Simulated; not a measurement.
**CH3Cl2Ga···HCl: density, localisation and related maps**

Input

```
crystal:
  periodic: [false, false, false]
  atoms:
    - {symbol: Ga, position_ang: [-0.494874, -0.402208, -0.422543]}
    - {symbol: Cl, position_ang: [1.389218, 1.301516, -1.524130]}
    - {symbol: Cl, position_ang: [-0.282893, -2.018444, -1.817220]}
    - {symbol: Cl, position_ang: [-2.006013, 1.034783, -1.038557]}
    - {symbol: H, position_ang: [0.315393, 1.937714, -1.848534]}
    - {symbol: C, position_ang: [0.178260, -0.451989, 1.401316]}
    - {symbol: H, position_ang: [1.162077, -0.921275, 1.423634]}
    - {symbol: H, position_ang: [0.241648, 0.558371, 1.804889]}
    - {symbol: H, position_ang: [-0.502815, -1.038469, 2.021044]}
basis:
  gaussian: {orbitals: def2-TZVPP}
hamiltonian: {xc: pbe0, dispersion: d4}
output: {orbitals: {seedname: orbitals}}
```

Run with:

```sh
dft run in.yaml --threads 8 --pin off --events-out ev --progress --plain --max-ram 19148MiB
```

The product side of a reaction path; geometry: PBE0-D4/def2-TZVP.

Level of theory: RKS PBE0-D4/def2-TZVPP.

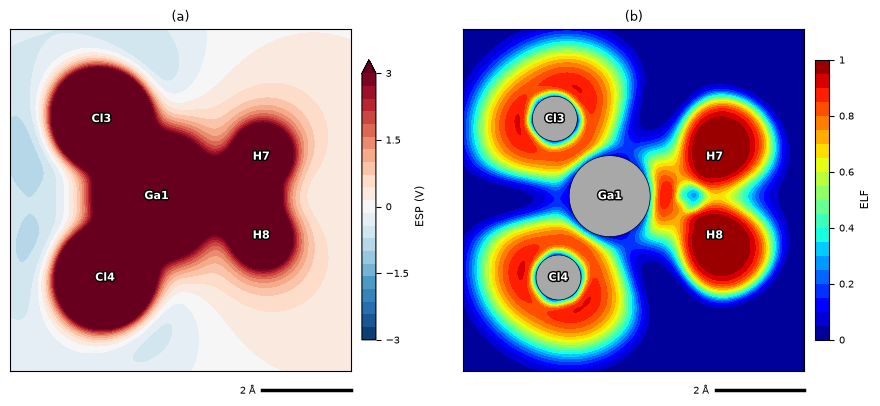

Figure 1. (a) molecular electrostatic potential; (b) electron localisation function on the plane of atoms Cl3, Ga1 and Cl4. Grey discs cover the atomic cores in the ELF map.

Interpret the plot.

Answer.
- Atoms in the plane: Ga, Cl and H.
- Ga–Cl (2.15 Å): the ELF peaks at about 0.80 in the valence shell of Cl, 0.8 Å from its nucleus, and is about 0.60 at the midpoint.
- The ELF also peaks beside Cl4 and Cl3, away from the bonds: lone-pair regions.
- Outside the dense part of the complex the potential is most negative (−0.8 V) near Cl3.

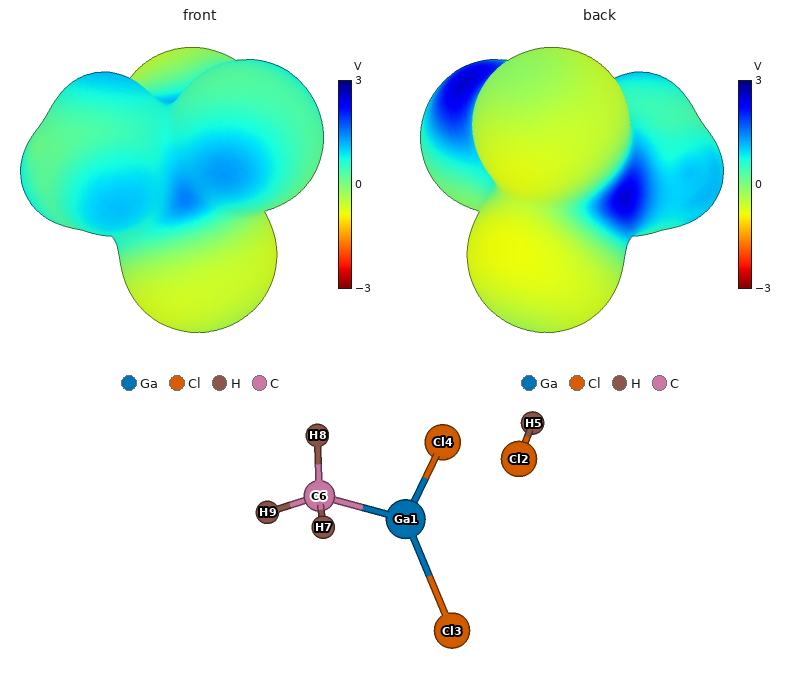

Figure 2. The molecular electrostatic potential painted on the density surface at 0.002 e/bohr³, seen from the front and from behind; the colour scale runs from red (negative) to blue (positive). The bare structure is drawn below in the same view.

Where is the surface potential most negative and most positive?

Answer. The most negative region (about −0.8 V, or −18 kcal/mol for a unit charge) lies over Cl3, the most positive (about +2.5 V, or +58 kcal/mol for a unit charge) over Ga1 and H5. Cl2 shows a σ-hole: about +1.3 V, or +30 kcal/mol for a unit charge at the tip opposite its bond, against about +0.3 V on its flanks.

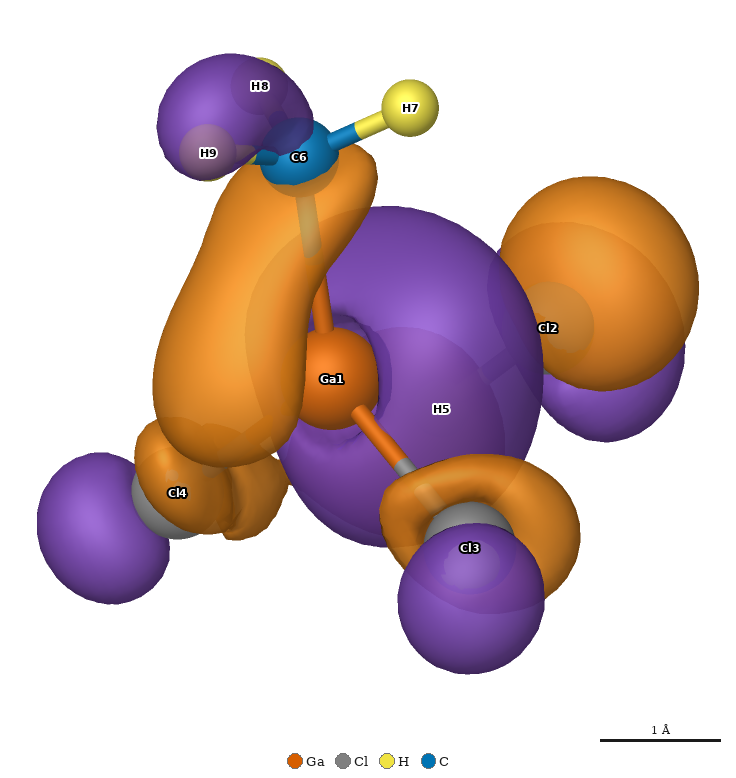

Figure 3. The LUMO at ±0.1 Å⁻³ᐟ² (orange and purple are the two phases), seen at an oblique angle.

Describe this orbital and give its energy.

Answer. By Hirshfeld shares it lies mainly on Ga1 (about 40 %), Cl2 (about 25 %), H5 (about 10 %), Cl3 (about 10 %) and Cl4 (about 10 %). Its energy is −0.55 eV.

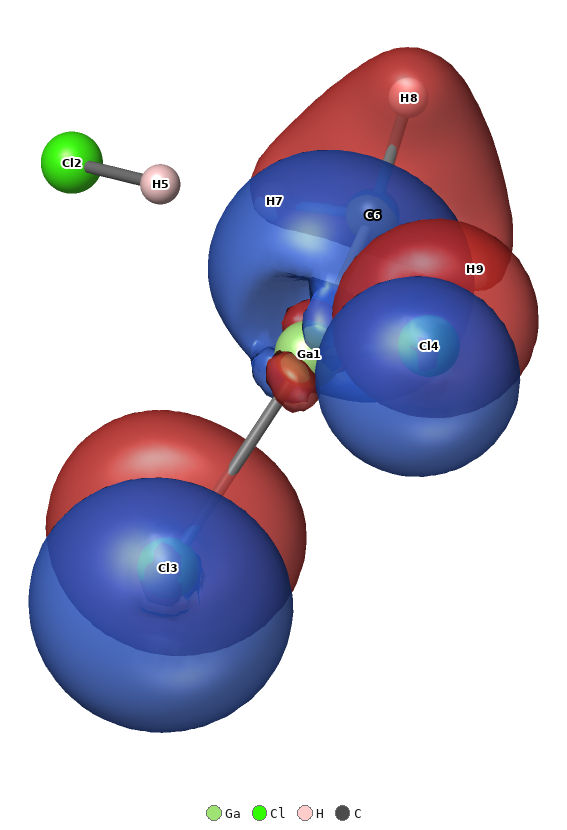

Figure 4. One frontier orbital at ±0.1 Å⁻³ᐟ² (red and blue are the two phases), seen at an oblique angle.

Which orbital is it: HOMO or LUMO?

Answer. The HOMO, at −8.58 eV. Its weight (Hirshfeld) is mainly on Cl3 (about 45 %), C6 (about 20 %), Cl4 (about 15 %) and Ga1 (about 15 %).

A run of the PBE0-D4/def2-TZVPP calculation behind this (9 atoms in its input) took 2.6 s of wall time on 8 threads of Arm Neoverse V2. The host was shared with other jobs. The program was a development build.
